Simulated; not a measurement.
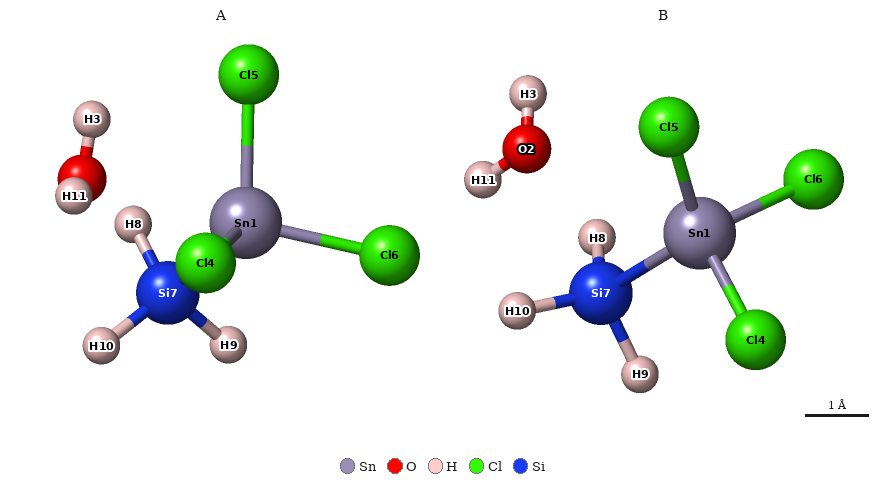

Two geometries of SnSiH5OCl3, drawn at one scale. One is the start of a relaxation, the other its converged end. Style: ball-and-stick. Shown at a tilt.

Computed with an electronic-structure code, RKS PBE0/def2-SVP. Settings: no spin polarisation; force threshold 0.03 eV/Å; at most 50 steps.

Q: Which geometry has the lower energy?

A: Structure A is the relaxed one. The run was meant to prepare an end point of a later path (reaction) calculation, from a guessed geometry; whether the relaxed structure still is that end point isn't judged here. The largest move after the best rigid fit is that of Cl4, 2.17 Å. Largest moves by element: Cl 2.17 Å, H 1.97 Å, O 0.69 Å, Si 0.61 Å, Sn 0.44 Å. Among the contacts that change: Sn1–O2 3.160 → 2.713 Å, Sn1–Si7 2.515 → 2.562 Å, Sn1–Cl5 2.340 → 2.368 Å, O2–H11 0.981 → 0.968 Å. Among the angles between lasting bonds that change: Cl5–Sn1–Si7 126.1° → 116.8°, Cl6–Sn1–Si7 105.9° → 112.0°, Cl4–Sn1–Si7 110.6° → 116.5°. Among other motions, groups turn about Sn1–Si7 by about 80°. Over 39 accepted moves (44 points after the start) the energy falls by 10.2 kcal/mol. The largest force component goes from 0.68 to 0.013 eV/Å. The line search rejected the trial steps at points 4, 11, 15, 23, 43 of the run, counted from 0. The forces were under the threshold at step 18 (counted from 0), but the run went on from there.

The PBE0/def2-SVP relaxation behind this (11 atoms in its input) took 2.3 min (wall time) on 4 threads of Arm Neoverse V2, with a peak memory of 0.43 GiB. The command was `dft run input.yaml --threads 4 --pin off --max-ram 5120MiB --backend cpu --events-out ev --progress --plain --runs-dir out`. The host was shared, so the time is rough. The program was a development build.
